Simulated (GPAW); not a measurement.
# H/Al(100): work function by functional and basis

Wanted: work functions and dipole of H/Al(100), with the cost of each level.

Main program and level: GPAW 26.7.0; GPAW, PAW setups; slab in vacuum, relaxation, in the first sound run; inputs show where later runs differ.

## 1. The structure

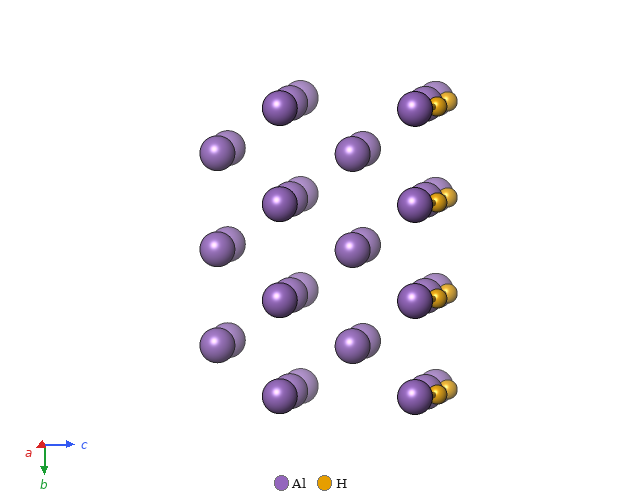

Start, viewed from the side, with the c axis across the page; aluminium purple, hydrogen orange. 2×3×1 cells are drawn. Some periodic images of atoms are drawn too.

The cell holds 5 atoms: 4 Al and 1 H. Cell: a = 2.864 Å, b = 2.864 Å, c = 20.585 Å, α = 90.0°, β = 90.0°, γ = 90.0°. Vacuum lies along c.

As a file:

```cif
data_structure
_symmetry_space_group_name_H-M 'P 1'
_symmetry_Int_Tables_number 1
_cell_length_a 2.8638
_cell_length_b 2.8638
_cell_length_c 20.5850
_cell_angle_alpha 90.000
_cell_angle_beta 90.000
_cell_angle_gamma 90.000
_cell_volume 168.82
loop_
_atom_site_label
_atom_site_type_symbol
_atom_site_fract_x
_atom_site_fract_y
_atom_site_fract_z
_atom_site_occupancy
Al1 Al 0.50000 0.50000 0.34005 1
Al2 Al 0.00000 0.00000 0.43843 1
Al3 Al 0.50000 0.50000 0.53680 1
Al4 Al 0.00000 0.00000 0.63517 1
H5 H 0.50000 0.00000 0.65995 1
```

## 2. Relaxation

Forces are removed first; all later runs use this geometry. The lowest 2 atoms are held at bulk positions and keep their forces.

Contents of run.py:

```python
import json
import numpy as np
from ase import Atoms
from ase.constraints import FixAtoms
from ase.optimize import BFGS
from gpaw import GPAW, PW

slab = Atoms(
    ['Al', 'Al', 'Al', 'Al', 'H'],
    positions=[
        [1.43189, 1.43189, 7.00000],
        [0.00000, 0.00000, 9.02500],
        [1.43189, 1.43189, 11.05000],
        [0.00000, 0.00000, 13.07500],
        [1.43189, 0.00000, 13.58499]],
    cell=[[2.86378, 0.0, 0.0], [0.0, 2.86378, 0.0], [0.0, 0.0, 20.58499]],
    pbc=[True, True, False])

slab.calc = GPAW(mode=PW(500), xc='PBE', kpts={'size': (11, 11, 1), 'gamma': True},
                 occupations={'name': 'fermi-dirac', 'width': 0.1}, nbands='200%',
                 convergence={'density': 1e-05}, maxiter=200,
                 poissonsolver={'dipolelayer': 'xy'},
                 symmetry={'tolerance': 1e-3, 'extra_ids': [1, 1, 0, 0, 0]}, txt='slab.txt')
result = {}
slab.set_constraint(FixAtoms([0, 1]))
path = []
opt = BFGS(slab, maxstep=0.2)
opt.attach(lambda: path.append((slab.get_potential_energy(), slab.positions.tolist(), slab.get_forces().tolist())))
result['relaxed'] = bool(opt.run(fmax=0.03, steps=40))
result['path'] = path
energy = slab.get_potential_energy()
fermi = slab.calc.get_fermi_level()
v = slab.calc.get_electrostatic_potential().mean((0, 1)) - fermi
n = slab.calc.get_pseudo_density().mean((0, 1))
L = slab.cell[2, 2]
z = np.arange(len(v)) * L / len(v)
low, high = slab.positions[:, 2].min(), slab.positions[:, 2].max()
below, above = np.interp([low - 4.8, high + 4.8], z, v)
slopes = [np.interp(x, z, np.gradient(v, z)) for x in (low - 4.8, high + 4.8)]
eps = np.array([[slab.calc.get_eigenvalues(k, s) for k in range(len(slab.calc.get_ibz_k_points()))]
                for s in range(slab.calc.get_number_of_spins())]) - fermi
top, bottom = eps[eps < 0].max(), eps[eps > 0].min()
dipole = slab.get_dipole_moment()[2]
print(f'energy {energy:.4f} eV, Fermi level {fermi:.4f} eV, dipole {dipole:.5f} e A')
print(f'potential 4.8 A off the faces, from the Fermi level: lower {below:.4f} eV, upper {above:.4f} eV')
print(f'slope of the potential there: lower {slopes[0]:.5f}, upper {slopes[1]:.5f} eV/A')
print(f'nearest levels on the mesh: {top:.4f} and {bottom:.4f} eV')
print('magnetic moment', round(slab.get_magnetic_moment(), 3))
result.update(energy=energy, fermi=fermi, dipole=dipole, below=below, above=above, slopes=slopes, edges=[top, bottom],
              z=z.tolist(), v=v.tolist(), n=n.tolist(), positions=slab.positions.tolist(),
              forces=slab.get_forces(apply_constraint=False).tolist(), moments=slab.get_magnetic_moments().tolist())
json.dump(result, open('result.json', 'w'))
```

Started as:

```bash
$ OMP_NUM_THREADS=1 OPENBLAS_NUM_THREADS=1 python run.py
```

The program printed:

```text
Step          Energy          fmax
BFGS:    0      -16.534447        2.538277
BFGS:    1      -16.689234        2.416115
BFGS:    2      -17.239380        0.856695
BFGS:    3      -17.280555        0.553835
BFGS:    4      -17.288527        0.450795
BFGS:    5      -17.313791        0.193953
BFGS:    6      -17.315653        0.160357
BFGS:    7      -17.317127        0.206661
BFGS:    8      -17.320518        0.259173
BFGS:    9      -17.326959        0.288985
BFGS:   10      -17.335919        0.250706
BFGS:   11      -17.342923        0.142215
BFGS:   12      -17.345428        0.039484
BFGS:   13      -17.345714        0.003574
energy -17.3126 eV, Fermi level 0.4524 eV, dipole 0.00364 e A
potential 4.8 A off the faces, from the Fermi level: lower 4.2040 eV, upper 4.1202 eV
slope of the potential there: lower -0.00062, upper 0.00002 eV/A
nearest levels on the mesh: -0.0083 and 0.0041 eV
magnetic moment 0.0
```

Wall time 6.4 min (1 thread of Arm Neoverse V2, shared host); peak memory 0.23 GiB.

The steps of the relaxation:

```tsv
step	energy less that of the first step (eV)	largest force (eV/Å)
1	0.0000	2.5383
2	-0.1552	2.4161
3	-0.7056	0.8567
4	-0.7478	0.5538
5	-0.7556	0.4508
6	-0.7806	0.1940
7	-0.7825	0.1604
8	-0.7840	0.2067
9	-0.7872	0.2592
10	-0.7934	0.2890
11	-0.8022	0.2507
12	-0.8097	0.1422
13	-0.8124	0.0395
14	-0.8127	0.0036
```

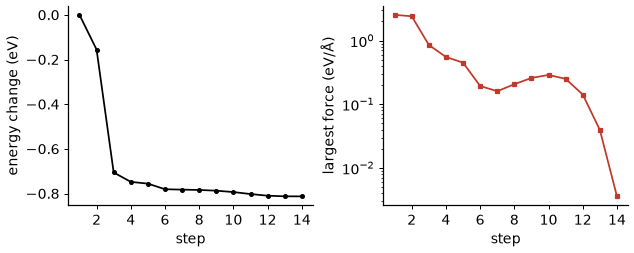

Energy and largest force along the relaxation.

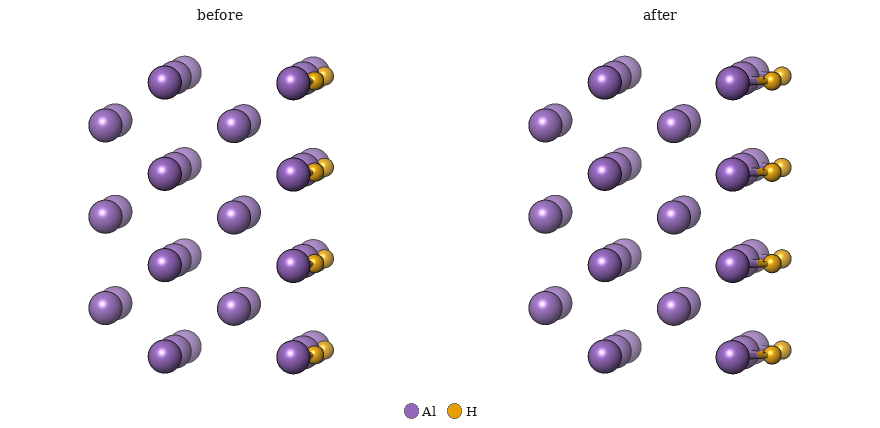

The structure before and after the relaxation, drawn at the same scale.

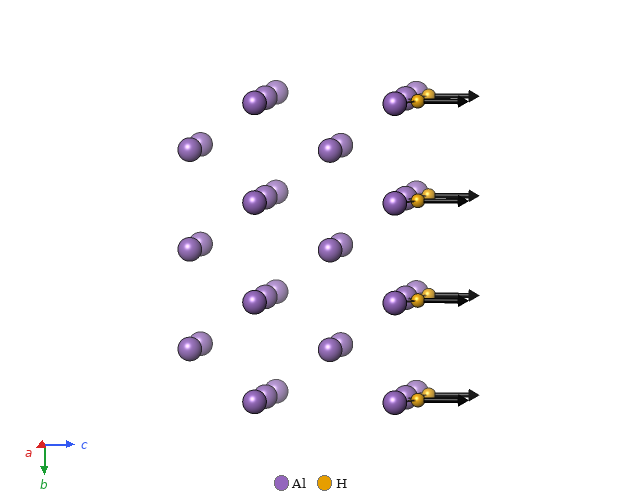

Displacements in the relaxation, exaggerated; the longest in the cell stands for 0.55 Å. 2×3×1 cells are drawn. Some periodic images of atoms are drawn too.

The atoms that moved most (Å):

```tsv
atom	dx	dy	dz	length
H5	0.000	0.000	0.555	0.555
Al4	0.000	0.000	-0.022	0.022
```

The relaxed structure:

```
Al H
1.0
     2.86378    0.00000    0.00000
     0.00000    2.86378    0.00000
     0.00000    0.00000   20.58499
Al H
4 1
Direct
  0.50000 0.50000 0.34005
  0.00000 0.00000 0.43843
  0.50000 0.50000 0.53664
  0.00000 0.00000 0.63410
  0.50000 0.00000 0.68691
```

This step gave:

```yaml
dipole_along_the_normal: 0.003643 e·Å
levels_nearest_the_fermi_level_on_the_mesh: -0.008348, 0.004111 eV from the Fermi level
upper_work_function: 4.120 eV
lower_work_function: 4.204 eV
```

The electrostatic potential energy of an electron (without an applied field's), less the Fermi level, planar mean oscillates, so the rows of the table below give means over windows of 1 Å about each position, cut where the curve ends. Its maxima inside the range that stand out by 2 % of the span (Å: eV): 8.0: -2.01, 10.0: -2.05, 12.0: -2.17. Its minima: 7.0: -13.2, 9.1: -13.5, 11.1: -13.6, 13.1: -13.7.

Electrostatic potential energy of an electron (without an applied field's), less the Fermi level, planar mean against z; means over each step:

```tsv
z (Å)	electrostatic potential energy of an electron (without an applied field's), less the Fermi level, planar mean (eV)
0	4.19
1	4.20
2	4.20
3	4.20
4	4.17
5	3.80
6	-0.156
7	-10.5
8	-3.53
9	-10.7
10	-3.60
11	-10.7
12	-3.76
13	-10.8
14	-2.39
15	3.34
16	4.08
17	4.12
18	4.12
19	4.12
20	4.12
```

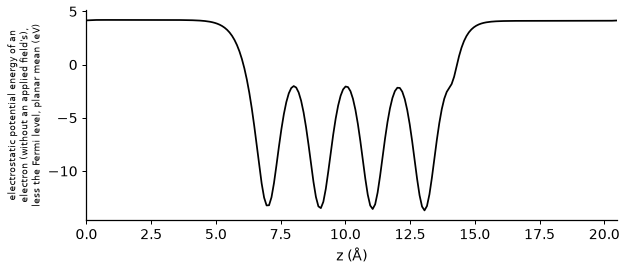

Electrostatic potential energy of an electron (without an applied field's), less the Fermi level, planar mean against z.

The pseudo valence density, planar mean oscillates, so the rows of the table below give means over windows of 1.91 Å about each position, cut where the curve ends. Its maxima inside the range that stand out by 2 % of the span (Å: e/Å³): 6.5: 0.159, 8.4: 0.201, 10.3: 0.202, 12.2: 0.206, 13.9: 0.223. Its minima: 7.1: 0.131, 9.0: 0.133, 11.1: 0.128, 13.0: 0.130.

Pseudo valence density, planar mean against z; means over each step:

```tsv
z (Å)	pseudo valence density, planar mean (e/Å³)
0.95	6.2e-7
2.86	1.1e-4
4.77	0.0136
6.68	0.140
8.59	0.179
10.50	0.180
12.41	0.182
14.32	0.133
16.23	0.00212
18.14	6.9e-6
```

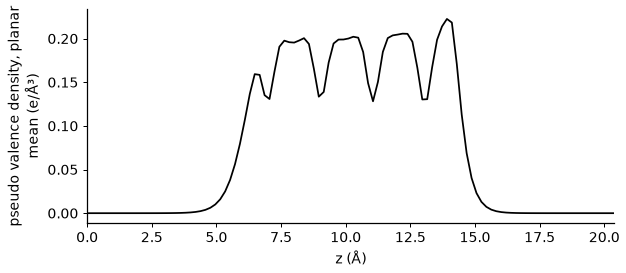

Pseudo valence density, planar mean against z.

The relaxation lowered the energy of the cell by 0.813 eV (energies extrapolated to zero smearing; the optimiser's log prints free energies). The largest force left on a free atom is 0.0036 eV/Å.

## 3. Plane waves, PBE

The work function is the vacuum plateau of the electrostatic potential less the Fermi level; a dipole layer lets the two faces have plateaus of their own.

This step: GPAW, PAW setups; slab in vacuum (GPAW 26.7.0).

run.py, as its differences from that of step 2:

```diff
@@ -3,4 +3,2 @@
 from ase import Atoms
-from ase.constraints import FixAtoms
-from ase.optimize import BFGS
 from gpaw import GPAW, PW
@@ -12,5 +10,5 @@
         [0.00000, 0.00000, 9.02500],
-        [1.43189, 1.43189, 11.05000],
-        [0.00000, 0.00000, 13.07500],
-        [1.43189, 0.00000, 13.58499]],
+        [1.43189, 1.43189, 11.04676],
+        [-0.00000, 0.00000, 13.05301],
+        [1.43189, -0.00000, 14.13996]],
     cell=[[2.86378, 0.0, 0.0], [0.0, 2.86378, 0.0], [0.0, 0.0, 20.58499]],
@@ -22,10 +20,4 @@
                  poissonsolver={'dipolelayer': 'xy'},
-                 symmetry={'tolerance': 1e-3, 'extra_ids': [1, 1, 0, 0, 0]}, txt='slab.txt')
+                 symmetry={'tolerance': 1e-3}, txt='slab.txt')
 result = {}
-slab.set_constraint(FixAtoms([0, 1]))
-path = []
-opt = BFGS(slab, maxstep=0.2)
-opt.attach(lambda: path.append((slab.get_potential_energy(), slab.positions.tolist(), slab.get_forces().tolist())))
-result['relaxed'] = bool(opt.run(fmax=0.03, steps=40))
-result['path'] = path
 energy = slab.get_potential_energy()
```

The program printed:

```text
energy -17.3126 eV, Fermi level 0.4524 eV, dipole 0.00365 e A
potential 4.8 A off the faces, from the Fermi level: lower 4.2040 eV, upper 4.1202 eV
slope of the potential there: lower -0.00062, upper 0.00002 eV/A
nearest levels on the mesh: -0.0083 and 0.0041 eV
magnetic moment 0.0
```

Run time: 35 s. Hardware: 1 thread; peak memory 0.22 GiB.

Numbers from this step:

| Property | Result |
| --- | --- |
| dipole along the normal | 0.003647 e·Å |
| levels nearest the Fermi level on the mesh | -0.008349, 0.004112 eV from the Fermi level |

The electrostatic potential energy of an electron (without an applied field's), less the Fermi level, planar mean oscillates, so the rows of the table below give means over windows of 1 Å about each position, cut where the curve ends. Its maxima inside the range that stand out by 2 % of the span (Å: eV): 8.0: -2.01, 10.0: -2.05, 12.0: -2.17. Its minima: 7.0: -13.2, 9.1: -13.5, 11.1: -13.6, 13.1: -13.7.

Electrostatic potential energy of an electron (without an applied field's), less the Fermi level, planar mean against z; means over each step:

(Unchanged from step 2.)

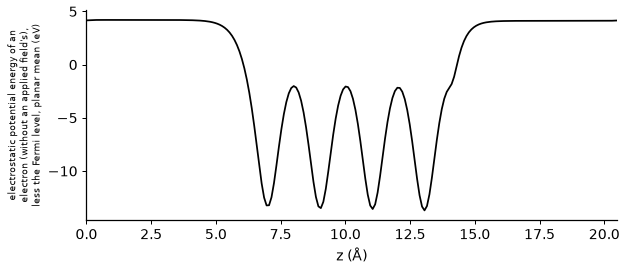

Electrostatic potential energy of an electron (without an applied field's), less the Fermi level, planar mean against z.

The pseudo valence density, planar mean oscillates, so the rows of the table below give means over windows of 1.91 Å about each position, cut where the curve ends. Its maxima inside the range that stand out by 2 % of the span (Å: e/Å³): 6.5: 0.159, 8.4: 0.201, 10.3: 0.202, 12.2: 0.206, 13.9: 0.223. Its minima: 7.1: 0.131, 9.0: 0.133, 11.1: 0.128, 13.0: 0.130.

Pseudo valence density, planar mean against z; means over each step:

```tsv
z (Å)	pseudo valence density, planar mean (e/Å³)
0.95	6.2e-7
2.86	1.1e-4
4.77	0.0136
6.68	0.140
8.59	0.179
10.50	0.180
12.41	0.182
14.32	0.133
16.23	0.00212
18.14	6.9e-6
```

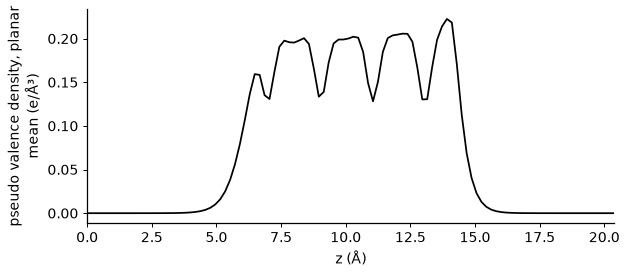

Pseudo valence density, planar mean, plotted against z.

The potential is flat to 6.2e-4 eV/Å where it is read, so the vacuum is wide enough.

## 4. Self-consistent run: xc = "RPBE"

The same geometry under RPBE, to see how far the functional moves the levels against the vacuum.

run.py, as its differences from that of step 3:

```diff
@@ -16,3 +16,3 @@
 
-slab.calc = GPAW(mode=PW(500), xc='PBE', kpts={'size': (11, 11, 1), 'gamma': True},
+slab.calc = GPAW(mode=PW(500), xc='RPBE', kpts={'size': (11, 11, 1), 'gamma': True},
                  occupations={'name': 'fermi-dirac', 'width': 0.1}, nbands='200%',
```

The program printed:

```text
energy -16.2693 eV, Fermi level 0.5397 eV, dipole 0.00479 e A
potential 4.8 A off the faces, from the Fermi level: lower 4.1380 eV, upper 4.0290 eV
slope of the potential there: lower -0.00066, upper 0.00002 eV/A
nearest levels on the mesh: -0.0094 and 0.0022 eV
magnetic moment 0.0
```

Elapsed: 36 s, on 1 thread; peak memory 0.22 GiB.

Numbers from this step:

| Property | Result |
| --- | --- |
| dipole along the normal | 0.004791 e·Å |
| levels nearest the Fermi level on the mesh | -0.009351, 0.002230 eV from the Fermi level |
| upper work function | 4.029 eV |
| lower work function | 4.138 eV |

The electrostatic potential energy of an electron (without an applied field's), less the Fermi level, planar mean oscillates, so the rows of the table below give means over windows of 2 Å about each position, cut where the curve ends. Its maxima inside the range that stand out by 2 % of the span (Å: eV): 8.0: -2.10, 10.0: -2.15, 12.0: -2.26. Its minima: 7.0: -13.3, 9.1: -13.6, 11.1: -13.7, 13.1: -13.8.

Electrostatic potential energy of an electron (without an applied field's), less the Fermi level, planar mean against z; means over each step:

```tsv
z (Å)	electrostatic potential energy of an electron (without an applied field's), less the Fermi level, planar mean (eV)
0	4.13
2	4.14
4	4.08
6	-1.87
8	-7.11
10	-7.20
12	-7.36
14	-3.46
16	3.94
18	4.03
20	4.03
```

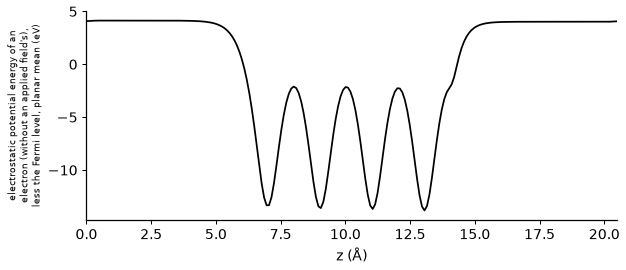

Electrostatic potential energy of an electron (without an applied field's), less the Fermi level, planar mean, plotted against z.

The pseudo valence density, planar mean oscillates, so the rows of the table below give means over windows of 1.91 Å about each position, cut where the curve ends. Its maxima inside the range that stand out by 2 % of the span (Å: e/Å³): 6.5: 0.159, 8.4: 0.200, 10.3: 0.203, 12.2: 0.206, 13.9: 0.223. Its minima: 7.1: 0.131, 9.0: 0.134, 11.1: 0.128, 13.0: 0.130.

Pseudo valence density, planar mean against z; means over each step:

```tsv
z (Å)	pseudo valence density, planar mean (e/Å³)
0.95	6.7e-7
2.86	1.1e-4
4.77	0.0136
6.68	0.140
8.59	0.179
10.50	0.180
12.41	0.182
14.32	0.133
16.23	0.00210
18.14	7.4e-6
```

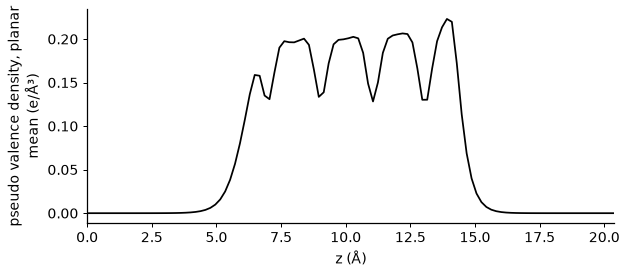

Pseudo valence density, planar mean, plotted against z.

Force by atom:

```tsv
atom	x (eV/Å)	y (eV/Å)	z (eV/Å)	size
Al1	0.000	0.000	-0.102	0.102
Al2	0.000	0.000	0.030	0.030
Al3	0.000	0.000	0.002	0.002
Al4	0.000	0.000	0.012	0.012
H5	0.000	0.000	0.057	0.057
```

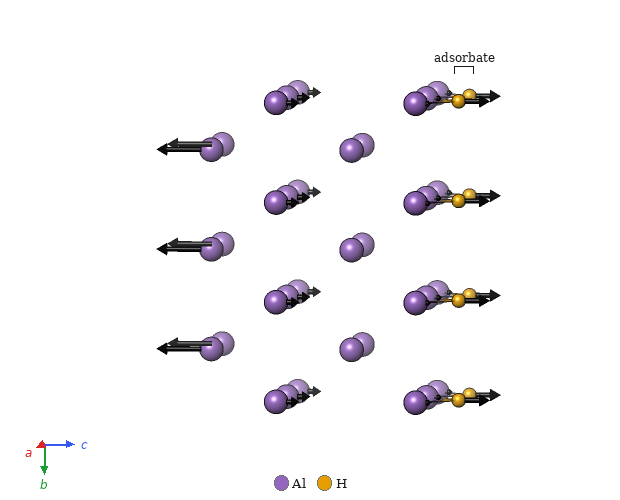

Force as arrows, the longest 0.102 eV/Å. 2×3×1 cells are drawn. Some periodic images of atoms are drawn too.

The upper face's work function is 4.029 eV, against 4.120 eV in the first plane-wave PBE run at this geometry.

## 5. OptPBE vdW: xc = "optPBE-vdW"

The same geometry under optPBE-vdW, to see how far the functional moves the levels against the vacuum (the van der Waals functionals take revPBE setups).

run.py, as its differences from that of step 4:

```diff
@@ -16,3 +16,3 @@
 
-slab.calc = GPAW(mode=PW(500), xc='RPBE', kpts={'size': (11, 11, 1), 'gamma': True},
+slab.calc = GPAW(mode=PW(500), xc='optPBE-vdW', kpts={'size': (11, 11, 1), 'gamma': True},
                  occupations={'name': 'fermi-dirac', 'width': 0.1}, nbands='200%',
```

The program printed:

```text
energy -37.6406 eV, Fermi level 0.4065 eV, dipole 0.00279 e A
potential 4.8 A off the faces, from the Fermi level: lower 4.3141 eV, upper 4.2494 eV
slope of the potential there: lower -0.00093, upper 0.00003 eV/A
nearest levels on the mesh: -0.0110 and 0.0060 eV
magnetic moment 0.0
```

It took 48 s on 1 thread; peak memory 0.35 GiB.

Numbers from this step:

```
dipole along the normal                    : 0.002788 e·Å
levels nearest the Fermi level on the mesh : -0.01105, 0.005987 eV from the Fermi level
upper work function                        : 4.249 eV
lower work function                        : 4.314 eV
```

The electrostatic potential energy of an electron (without an applied field's), less the Fermi level, planar mean oscillates, so the rows of the table below give means over windows of 1 Å about each position, cut where the curve ends. Its maxima inside the range that stand out by 2 % of the span (Å: eV): 8.0: -2.06, 10.0: -2.09, 12.0: -2.21. Its minima: 7.0: -13.2, 9.1: -13.5, 11.1: -13.6, 13.1: -13.8.

Table of electrostatic potential energy of an electron (without an applied field's), less the Fermi level, planar mean by z; means over each step:

```tsv
z (Å)	electrostatic potential energy of an electron (without an applied field's), less the Fermi level, planar mean (eV)
0	4.30
1	4.31
2	4.31
3	4.31
4	4.27
5	3.86
6	-0.149
7	-10.5
8	-3.58
9	-10.8
10	-3.64
11	-10.8
12	-3.80
13	-10.9
14	-2.40
15	3.42
16	4.20
17	4.25
18	4.25
19	4.25
20	4.25
```

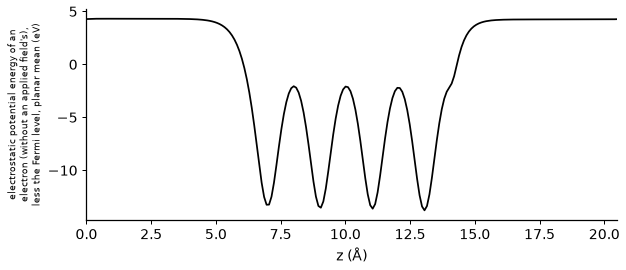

Electrostatic potential energy of an electron (without an applied field's), less the Fermi level, planar mean against z.

The upper face's work function is 4.249 eV, against 4.120 eV in the first plane-wave PBE run at this geometry.

(Continued in part 2 of 2.)

[Logs are printed without paths, hosts, clocks, repeated set-up lines and the standing remarks that a program may print on its own settings, such as how far it seeks lower states.]

[Hosts, paths, dates, database ids (printed as entryN), source tags and the programs' standing remarks are cut or masked in the printed files.]
